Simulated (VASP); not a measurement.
# AgCl with LDA: from relaxation to properties, part 2 of 3

Wanted: the relaxed cell of AgCl and its properties. The start is a computed cell from the Materials Project.

VASP 6.6.1; LDA; plane waves and PAW (Ag, Cl).

So far, gap on the k-mesh (eV): step 2 (relaxing cell and atoms (LDA)) 0.750; step 3 (second relaxation) 0.750. The relaxed cell has a = 5.350 Å (conventional setting).

### 4. Density, ELF and potential (LDA)

A single point on the relaxed cell gives a clean self-consistent state, with density, ELF and potential written out.

File INCAR:

```
SYSTEM = AgCl
PREC = Accurate
ENCUT = 400
EDIFF = 1E-06
NELM = 100
ISMEAR = 0
SIGMA = 0.05
LREAL = .FALSE.
ALGO = Normal
GGA = CA
NBANDS = 15
LASPH = .TRUE.
LORBIT = 11
LWAVE = .FALSE.
LCHARG = .TRUE.
ISIF = 2
LELF = .TRUE.
LVHAR = .TRUE.
```

File POSCAR:

```
AgCl
1.0
    0.0000000000      2.6748223195      2.6748223195
    2.6748223195      0.0000000000      2.6748223195
    2.6748223195      2.6748223195      0.0000000000
Ag Cl
1 1
Direct
    0.0000000000      0.0000000000      0.0000000000
    0.5000000000      0.5000000000      0.5000000000
```

File KPOINTS:

```
Automatic mesh
0
Gamma
7 7 7
0 0 0
```

PAW data sets: Ag and Cl (LDA family, release 64).

On the command line:

```console
$ mpirun -np 2 vasp_std
```

The log of the run:

```text
[banner, memory and clock lines left out]
running    2 mpi-ranks, on    1 nodes
 distrk:  each k-point on    2 cores,    1 groups
 distr:  one band on    1 cores,    2 groups

 POSCAR found type information on POSCAR AgCl
 POSCAR found :  2 types and       2 ions
 LDA part: xc-table for (Slater(with rela. corr.)+CA(PZ))
 , standard interpolation
|                                                                             |
|           W    W    AA    RRRRR   N    N  II  N    N   GGGG   !!!           |
|           W    W   A  A   R    R  NN   N  II  NN   N  G    G  !!!           |
|           W    W  A    A  R    R  N N  N  II  N N  N  G       !!!           |
|           W WW W  AAAAAA  RRRRR   N  N N  II  N  N N  G  GGG   !            |
|           WW  WW  A    A  R   R   N   NN  II  N   NN  G    G                |
|           W    W  A    A  R    R  N    N  II  N    N   GGGG   !!!           |
|                                                                             |
|     The number of bands has been changed from the values supplied in        |
|     The orbitals not found in the WAVECAR file will be initialized with     |
|     random numbers, which is usually adequate. For correlated               |
|     calculations, however, you should redo the groundstate calculation.     |
|     I found NBANDS = 15. Now, NBANDS = 16.                                  |
|                                                                             |

 POSCAR, INCAR and KPOINTS ok, starting setup
 FFT: planning ... GRIDC
 FFT: planning ... GRID_SOFT
 FFT: planning ... GRID
 WAVECAR not read
 entering main loop
       N       E                     dE             d eps       ncg     rms          rms(c)
DAV:   1     0.828714135168E+02    0.82871E+02   -0.75642E+03   672   0.831E+02
DAV:   2    -0.437456064356E+01   -0.87246E+02   -0.81914E+02   800   0.204E+02
DAV:   3    -0.693097387605E+01   -0.25564E+01   -0.25524E+01   760   0.365E+01
DAV:   4    -0.694794457715E+01   -0.16971E-01   -0.16970E-01   840   0.320E+00
DAV:   5    -0.694816137684E+01   -0.21680E-03   -0.21680E-03   784   0.336E-01    0.858E+00
DAV:   6    -0.680164213979E+01    0.14652E+00   -0.23760E-01   800   0.674E+00    0.558E+00
DAV:   7    -0.679476920280E+01    0.68729E-02   -0.63801E-02   792   0.169E+00    0.216E+00
DAV:   8    -0.679249767708E+01    0.22715E-02   -0.31956E-03   752   0.524E-01    0.267E-01
DAV:   9    -0.679241224964E+01    0.85427E-04   -0.33647E-04   856   0.208E-01    0.313E-02
DAV:  10    -0.679241646765E+01   -0.42180E-05   -0.11027E-05   808   0.338E-02    0.119E-02
DAV:  11    -0.679241705132E+01   -0.58367E-06   -0.94071E-07   584   0.915E-03
   1 F= -.67924171E+01 E0= -.67924171E+01  d E =-.218980E-12
```

It took 13 s on 2 MPI ranks of AMD EPYC 7R43, shared host; peak memory 0.19 GiB.

OUTCAR, selected parts (step 4):

```text
  LATTYP: Found a face centered cubic cell.
 ALAT       =     5.3496446390

The static configuration has the point symmetry O_h .

 Found     20 irreducible k-points:

   k-points           NKPTS =     20   k-points in BZ     NKDIM =     20   number of bands    NBANDS=     16

   NELECT =      18.0000    total number of electrons

 E-fermi :   5.1957

 k-point     1 :       0.0000    0.0000    0.0000
  band No.  band energies     occupation
    ...
      5       2.0789      2.00000
      6       2.0789      2.00000
      7       2.2863      2.00000
      8       2.2863      2.00000
      9       2.2863      2.00000
     10       5.7086      0.00000
     11      15.7623      0.00000
     12      15.7623      0.00000
     13      15.7623      0.00000
     14      16.9121      0.00000
    ...

 k-point     2 :       0.1429    0.0000    0.0000
  band No.  band energies     occupation
    ...
      5       2.1237      2.00000
      6       2.1237      2.00000
      7       2.4403      2.00000
      8       3.2747      2.00000
      9       3.2747      2.00000
     10       6.7102      0.00000
     11      14.0066      0.00000
     12      15.2797      0.00000
     13      15.2797      0.00000
     14      17.0863      0.00000
    ...

  Total        0.0053208      0.0053208      0.0053208      0.0000000     -0.0000000      0.0000000
  in kB        0.2227270      0.2227270      0.2227270      0.0000000     -0.0000000      0.0000000
  external PRESSURE =       0.2227270 kB  Pullay stress =       0.0000000 kB

  energy-cutoff  :      400.00
  volume of cell :       38.27
      direct lattice vectors                 reciprocal lattice vectors
     0.000000000  2.674822320  2.674822320    -0.186928304  0.186928304  0.186928304
     2.674822320  0.000000000  2.674822320     0.186928304 -0.186928304  0.186928304
     2.674822320  2.674822320  0.000000000     0.186928304  0.186928304 -0.186928304

 POSITION                                       TOTAL-FORCE (eV/Angst)
 -----------------------------------------------------------------------------------
      0.00000      0.00000      0.00000         0.000000     -0.000000      0.000000
      2.67482      2.67482      2.67482        -0.000000      0.000000     -0.000000
 -----------------------------------------------------------------------------------
    total drift:                                0.000000      0.000000      0.000000

  FREE ENERGIE OF THE ION-ELECTRON SYSTEM (eV)
  ---------------------------------------------------
  free  energy   TOTEN  =        -6.7924170513 eV

  energy  without entropy=       -6.7924170513  energy(sigma->0) =       -6.79241705

[... 5 parts as in an earlier step ...]

[... 6 further parts left out ...]
```

This step gave:

| Item | Value |
| --- | --- |
| SCF cycles | 11 |
| bands | 16 |
| free energy (TOTEN) | -6.792 eV |
| Fermi energy | 5.196 eV |
| pressure | 0.02227 GPa |

Valence electrons inside each PAW sphere by angular momentum. Sphere charges, by row:

```csv
atom,s (e),p (e),d (e),tot (e)
Ag1,0.242,0.188,9.352,9.783
Cl2,1.601,3.449,0,5.05
```

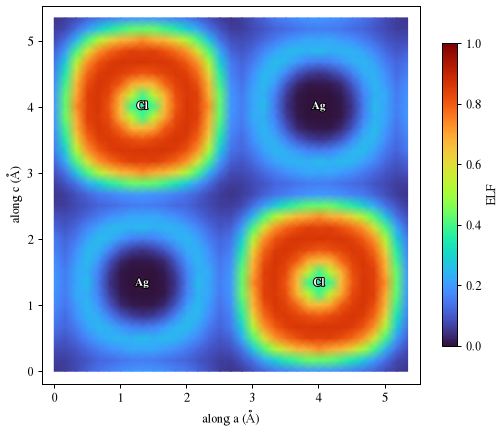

ELF in the ac plane of the conventional cell at fractional y = 0.000, with atoms of Ag and Cl within 0.2 Å of it. It is the smooth field of the valence electrons, not physical close to the nuclei. The map starts off the cell's origin, so that atoms lie inside it.

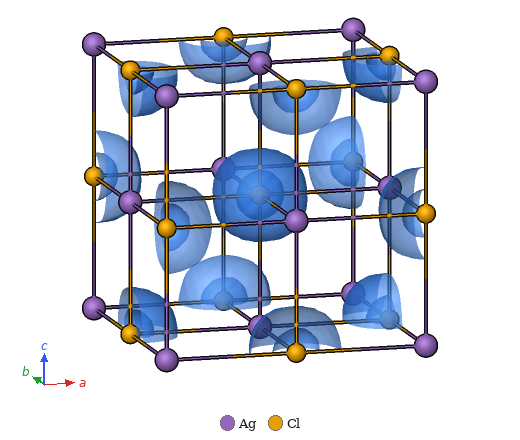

Surface of ELF = 0.79.

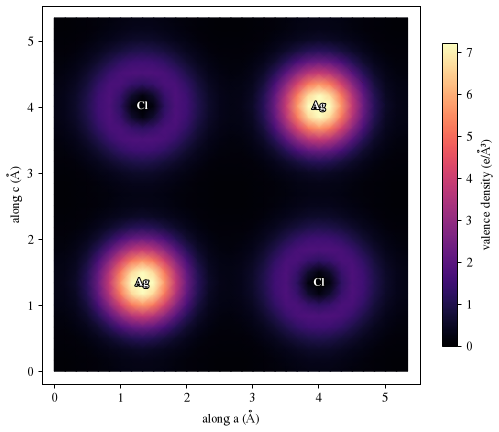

Valence density in the ac plane of the conventional cell at fractional y = 0.000, with atoms of Ag and Cl within 0.2 Å of it. It is the smooth field of the valence electrons, not physical close to the nuclei. The map starts off the cell's origin, so that atoms lie inside it.

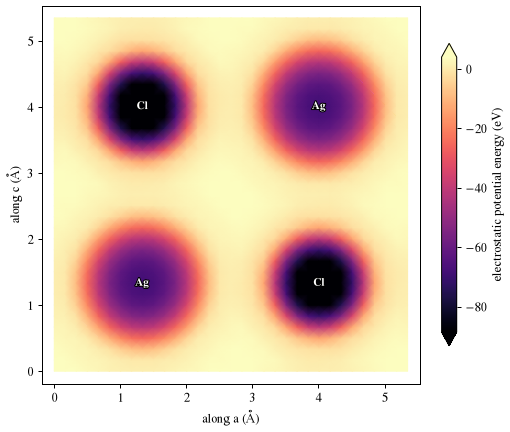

Electrostatic potential energy in the ac plane of the conventional cell at fractional y = 0.000, with atoms of Ag and Cl within 0.2 Å of it. With pseudopotentials it is smooth inside the atoms' cores, unlike the true potential. The map starts off the cell's origin, so that atoms lie inside it.

In this run the pressure is 0.02 GPa, small enough to go on.

### 5. Bands along the symmetry lines (LDA)

The mesh alone shows little of the dispersion and can miss band extrema, so KPOINTS_OPT adds a path through the symmetry points after the self-consistent cycle.

File INCAR:

```
SYSTEM = AgCl
PREC = Accurate
ENCUT = 400
EDIFF = 1E-06
NELM = 100
ISMEAR = 0
SIGMA = 0.05
LREAL = .FALSE.
ALGO = Normal
GGA = CA
NBANDS = 21
LASPH = .TRUE.
LORBIT = 11
LWAVE = .FALSE.
LCHARG = .FALSE.
KPAR = 2
```

POSCAR is that of step 4.

KPOINTS is that of step 4.

File KPOINTS_OPT:

```
Line mode
16
Line-mode
Reciprocal
  0.00000000   0.00000000   0.00000000 GAMMA
  0.50000000   0.00000000   0.50000000 X

  0.50000000   0.00000000   0.50000000 X
  0.50000000   0.25000000   0.75000000 W

  0.50000000   0.25000000   0.75000000 W
  0.37500000   0.37500000   0.75000000 K

  0.37500000   0.37500000   0.75000000 K
  0.00000000   0.00000000   0.00000000 GAMMA

  0.00000000   0.00000000   0.00000000 GAMMA
  0.50000000   0.50000000   0.50000000 L

  0.50000000   0.50000000   0.50000000 L
  0.62500000   0.25000000   0.62500000 U

  0.62500000   0.25000000   0.62500000 U
  0.50000000   0.25000000   0.75000000 W

  0.50000000   0.25000000   0.75000000 W
  0.50000000   0.50000000   0.50000000 L

  0.50000000   0.50000000   0.50000000 L
  0.37500000   0.37500000   0.75000000 K

  0.62500000   0.25000000   0.62500000 U
  0.50000000   0.00000000   0.50000000 X
```

On the command line:

```console
$ mpirun -np 2 vasp_std
```

The log of the run:

```text
[... set-up lines as in an earlier step ...]
 entering main loop
       N       E                     dE             d eps       ncg     rms          rms(c)
DAV:   1     0.911564993038E+02    0.91156E+02   -0.71902E+03   864   0.631E+02
DAV:   2    -0.358937805110E+01   -0.94746E+02   -0.86272E+02   968   0.177E+02
DAV:   3    -0.692726172063E+01   -0.33379E+01   -0.33170E+01   988   0.335E+01
DAV:   4    -0.694792598815E+01   -0.20664E-01   -0.20661E-01   935   0.289E+00
DAV:   5    -0.694816120574E+01   -0.23522E-03   -0.23522E-03  1031   0.290E-01    0.858E+00
DAV:   6    -0.680225930933E+01    0.14590E+00   -0.11780E-01   997   0.514E+00    0.563E+00
DAV:   7    -0.679459822921E+01    0.76611E-02   -0.47784E-02   940   0.115E+00    0.214E+00
DAV:   8    -0.679250730518E+01    0.20909E-02   -0.24579E-03   970   0.388E-01    0.236E-01
DAV:   9    -0.679241334513E+01    0.93960E-04   -0.29707E-04   983   0.166E-01    0.348E-02
DAV:  10    -0.679241553038E+01   -0.21853E-05   -0.68038E-06   965   0.247E-02    0.188E-02
DAV:  11    -0.679241704594E+01   -0.15156E-05   -0.23168E-06  1010   0.966E-03    0.495E-03
DAV:  12    -0.679241700432E+01    0.41620E-07   -0.41343E-08   520   0.132E-03
   1 F= -.67924170E+01 E0= -.67924170E+01  d E =-.419430E-23
 Start KPOINTS_OPT (optional k-point list driver)
k-point batch [1-20\160]
       N       E                     dE             ncg
DAV:   1     0.215054946220E+04   -0.55318E+04      856
DAV:   2     0.275309843366E+03   -0.18752E+04      968
DAV:   3     0.209230161566E+03   -0.66080E+02      996
DAV:   4     0.208831258934E+03   -0.39890E+00      985
DAV:   5     0.208826758140E+03   -0.45008E-02     1029
DAV:   6     0.208826688255E+03   -0.69885E-04     1006
DAV:   7     0.208826687071E+03   -0.11835E-05      909
DAV:   8     0.208826686972E+03   -0.99601E-07      718
[...]
k-point batch [141-160\160]
       N       E                     dE             ncg
DAV:   1     0.210743575192E+04   -0.10530E+05      872
DAV:   2     0.254147707780E+03   -0.18533E+04      973
DAV:   3     0.188568320474E+03   -0.65579E+02     1027
DAV:   4     0.188160455233E+03   -0.40787E+00      960
DAV:   5     0.188155896087E+03   -0.45591E-02     1032
DAV:   6     0.188155823987E+03   -0.72100E-04     1003
DAV:   7     0.188155822762E+03   -0.12246E-05      996
DAV:   8     0.188155822674E+03   -0.88252E-07      663
```

Elapsed: 72 s, on 2 MPI ranks; peak memory 0.26 GiB; 2.4 min of CPU time.

From OUTCAR (step 5):

```text
   k-points           NKPTS =     20   k-points in BZ     NKDIM =     20   number of bands    NBANDS=     21

   NELECT =      18.0000    total number of electrons

 E-fermi :   5.3021

 k-point     1 :       0.0000    0.0000    0.0000
  band No.  band energies     occupation
    ...
      5       2.0789      2.00000
      6       2.0789      2.00000
      7       2.2865      2.00000
      8       2.2865      2.00000
      9       2.2865      2.00000
     10       5.7087      0.00000
     11      15.7624      0.00000
     12      15.7624      0.00000
     13      15.7624      0.00000
     14      16.9121      0.00000
    ...

  Total        0.0029854      0.0029854      0.0029854     -0.0000000     -0.0000000      0.0000000
  in kB        0.1249684      0.1249684      0.1249684     -0.0000000     -0.0000000      0.0000000
  external PRESSURE =       0.1249684 kB  Pullay stress =       0.0000000 kB

 POSITION                                       TOTAL-FORCE (eV/Angst)
 -----------------------------------------------------------------------------------
      0.00000      0.00000      0.00000         0.000000      0.000000      0.000000
      2.67482      2.67482      2.67482        -0.000000     -0.000000     -0.000000
 -----------------------------------------------------------------------------------
    total drift:                                0.000000      0.000000      0.000000

  FREE ENERGIE OF THE ION-ELECTRON SYSTEM (eV)
  ---------------------------------------------------
  free  energy   TOTEN  =        -6.7924170043 eV

  energy  without entropy=       -6.7924170043  energy(sigma->0) =       -6.79241700

[... 8 parts as in an earlier step ...]

[... 8 further parts left out ...]
```

Spin-orbit coupling is off here; it would split degenerate levels.

Numbers from this step:

```yaml
scf_cycles: 12
bands: 21
fermi_energy: 5.302 eV
pressure: 0.01250 GPa
least_gap_on_mesh_and_path: 0.6544 eV
least_direct_gap_on_mesh_and_path: 3.174 eV
valence_top_at_k: 0.5, 0.5, 0.5
least_direct_gap_at_k: 0.05, 0.05, 0.1
```

Electronic bands along the path, in eV, zero at the valence-band top; v1 is the highest filled band, c1 the lowest empty one:

```csv
point,v4,v3,v2,v1,c1,c2,c3,c4
Γ,-2.98,-2.77,-2.77,-2.77,0.65,10.71,10.71,10.71
X,-2.73,-2.37,-2.37,-2.20,1.93,7.71,8.76,11.80
W,-2.43,-2.37,-2.33,-1.54,4.17,7.70,7.70,7.83
K,-2.45,-2.23,-2.00,-1.32,3.34,7.05,8.06,9.84
Γ,-2.98,-2.77,-2.77,-2.77,0.65,10.71,10.71,10.71
L,-2.53,-2.14,0.00,0.00,3.66,6.97,7.23,7.23
U,-2.45,-2.23,-2.00,-1.32,3.34,7.05,8.06,9.84
W,-2.43,-2.37,-2.33,-1.54,4.17,7.70,7.70,7.83
L,-2.53,-2.14,0.00,0.00,3.66,6.97,7.23,7.23
K,-2.45,-2.23,-2.00,-1.32,3.34,7.05,8.06,9.84
jump to U,-2.45,-2.23,-2.00,-1.32,3.34,7.05,8.06,9.84
X,-2.73,-2.37,-2.37,-2.20,1.93,7.71,8.76,11.80
```

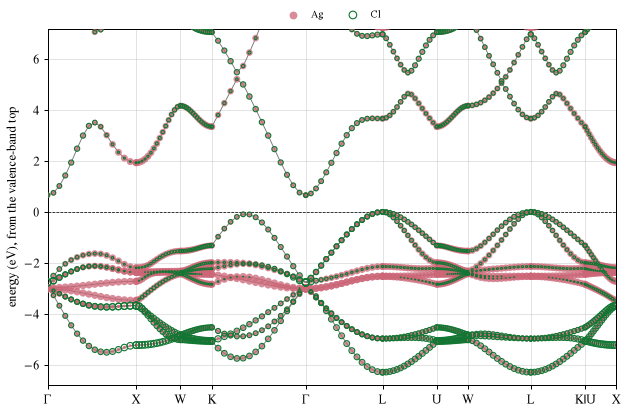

Electronic bands along the path; dots are coloured as in the legend, and their area grows with the weight.

The path lowers the gap by 0.10 eV against the mesh alone, so a band edge lies off the mesh.

### 6. Total and projected DOS (LDA)

A density of states needs more k-points than a total energy; ISMEAR = -5 takes tetrahedra, and LORBIT projects the states on the PAW spheres. The mesh is finer than in the run before.

Changes to INCAR since step 5:

```diff
@@ -5,3 +5,3 @@
 NELM = 100
-ISMEAR = 0
+ISMEAR = -5
 SIGMA = 0.05
@@ -16 +16,2 @@
 KPAR = 2
+NEDOS = 2001
```

POSCAR is that of step 5.

File KPOINTS:

```
Automatic mesh
0
Gamma
11 11 11
0 0 0
```

On the command line:

```console
$ mpirun -np 2 vasp_std
```

The log of the run:

```text
[... set-up lines as in an earlier step ...]
 entering main loop
       N       E                     dE             d eps       ncg     rms          rms(c)
DAV:   1     0.904682120487E+02    0.90468E+02   -0.70685E+03  2432   0.629E+02
DAV:   2    -0.344665608536E+01   -0.93915E+02   -0.86096E+02  2749   0.176E+02
DAV:   3    -0.692712009625E+01   -0.34805E+01   -0.34592E+01  2817   0.342E+01
DAV:   4    -0.694824082606E+01   -0.21121E-01   -0.21118E-01  2662   0.292E+00
DAV:   5    -0.694846685292E+01   -0.22603E-03   -0.22602E-03  2839   0.291E-01    0.858E+00
DAV:   6    -0.680260717325E+01    0.14586E+00   -0.11779E-01  2807   0.515E+00    0.563E+00
DAV:   7    -0.679497432838E+01    0.76328E-02   -0.47909E-02  2775   0.115E+00    0.214E+00
DAV:   8    -0.679288031708E+01    0.20940E-02   -0.24674E-03  2737   0.389E-01    0.238E-01
DAV:   9    -0.679278622746E+01    0.94090E-04   -0.29764E-04  2815   0.166E-01    0.350E-02
DAV:  10    -0.679278846312E+01   -0.22357E-05   -0.69374E-06  2742   0.250E-02    0.187E-02
DAV:  11    -0.679278997647E+01   -0.15134E-05   -0.23269E-06  2802   0.970E-03    0.499E-03
DAV:  12    -0.679278993429E+01    0.42185E-07   -0.41473E-08  1616   0.131E-03
   1 F= -.67927899E+01 E0= -.67927899E+01  d E =0.000000E+00
```

The job ended after 35 s (2 MPI ranks; peak memory 0.24 GiB; 68 s of CPU time).

Parts of OUTCAR (step 6):

```text
   k-points           NKPTS =     56   k-points in BZ     NKDIM =     56   number of bands    NBANDS=     21

   NELECT =      18.0000    total number of electrons

 E-fermi :   5.0161

 k-point     1 :       0.0000    0.0000    0.0000
  band No.  band energies     occupation
    ...
      5       2.0788      2.00000
      6       2.0788      2.00000
      7       2.2861      2.00000
      8       2.2861      2.00000
      9       2.2861      2.00000
     10       5.7086      0.00000
     11      15.7622      0.00000
     12      15.7622      0.00000
     13      15.7622      0.00000
     14      16.9121      0.00000
    ...

  Total        0.0026497      0.0026497      0.0026497      0.0000000      0.0000000     -0.0000000
  in kB        0.1109149      0.1109149      0.1109149      0.0000000      0.0000000     -0.0000000
  external PRESSURE =       0.1109149 kB  Pullay stress =       0.0000000 kB

 POSITION                                       TOTAL-FORCE (eV/Angst)
 -----------------------------------------------------------------------------------
      0.00000      0.00000      0.00000         0.000000     -0.000000     -0.000000
      2.67482      2.67482      2.67482        -0.000000      0.000000      0.000000
 -----------------------------------------------------------------------------------
    total drift:                                0.000000      0.000000      0.000000

  FREE ENERGIE OF THE ION-ELECTRON SYSTEM (eV)
  ---------------------------------------------------
  free  energy   TOTEN  =        -6.7927899343 eV

  energy  without entropy=       -6.7927899343  energy(sigma->0) =       -6.79278993

[... 7 parts as in an earlier step ...]

[... 9 further parts left out ...]
```

This step gave:

```
irreducible k-points           : 56
free energy (TOTEN)            : -6.793 eV
Fermi energy                   : 5.016 eV
pressure                       : 0.01109 GPa
valence top at k               : 0.4545, 0, 0
least direct gap at k          : -0.09091, 0.09091, 0
gap on the k-mesh              : 0.6938 eV
least direct gap on the k-mesh : 3.272 eV
```

The density of states has structure finer than the step of the table below, so its rows give means over 1 eV, whole bins alone (the curve runs from -12.0 to 8.60 eV). Peaks (eV: height): total -4.8: 8.86, -2.5: 13.2, -2.2: 12.7, 8.0: 5.01; Ag d -4.8: 2.95, -2.5: 12.3, -2.2: 10.4; Cl p -5.5: 1.20, -4.8: 3.25, -2.1: 1.16, 8.0: 0.667; Ag s -5.7: 0.213, -2.2: 0.213, 4.2: 0.330, 5.6: 0.172; Ag p -5.2: 0.09, -4.8: 0.171, 4.7: 0.105, 8.0: 0.714.

States under -12.0 eV and over 8.6 eV are left out. Table of density of states by energy, zero at the valence-band top; means over each step; values in states/eV/cell:

```csv
energy (eV),total,Ag d,Cl p,Ag s,Ag p
-7,0,0,0,0,0
-6,0.937,0.130,0.351,0.0817,0.0105
-5,3.37,0.962,1.26,0.0580,0.0708
-4,1.65,0.551,0.618,0.00725,0.0342
-3,3.01,2.65,0.0841,0.00450,0.00395
-2,4.65,3.68,0.475,0.0534,0.0256
-1,1.72,0.989,0.448,0.0206,0.0245
0,0.648,0.348,0.221,0.00113,0.00489
1,0.0154,5.8e-5,0.00147,0.00478,1.9e-4
2,0.111,0.00116,0.0127,0.0397,0.00231
3,0.456,0.00899,0.0627,0.163,0.0156
4,1.05,0.0256,0.160,0.289,0.0733
5,0.369,0.00799,0.0520,0.0872,0.0354
6,0.863,0.0186,0.115,0.121,0.121
7,0.822,0.0394,0.0915,0.0483,0.129
8,2.52,0.153,0.300,0.0300,0.393
```

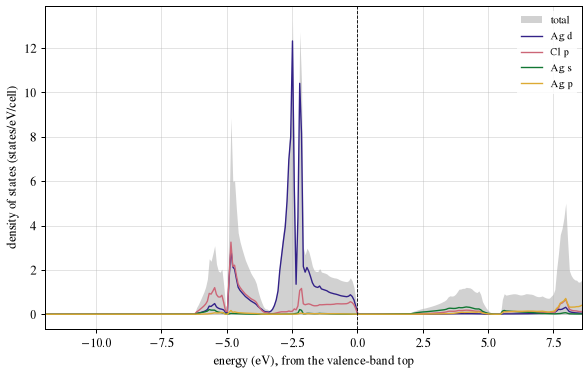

Density of states against energy.

The gap on this mesh is 0.69 eV. In the top eV of the valence band the largest shares in the PAW spheres are Ag d 55 % and Cl p 31 %. The rest lies in smaller channels or between the spheres.

[end of part 2 of 3]

[Lines on the potential files, build, host, timing and source positions are cut from VASP's logs without a mark.]

[Logs are printed without paths, hosts, clocks, repeated set-up lines and the standing remarks that a program may print on its own settings, such as how far it seeks lower states.]

[Hosts, paths, dates, database ids (printed as entryN), source tags and the programs' standing remarks are cut or masked in the printed files.]

[A measured line is paired with the nearest computed mode of its activity, which favours agreement.]

[In band tables of VASP the shares of atoms and orbitals are scaled to a sum of 1 inside the atoms' spheres.]
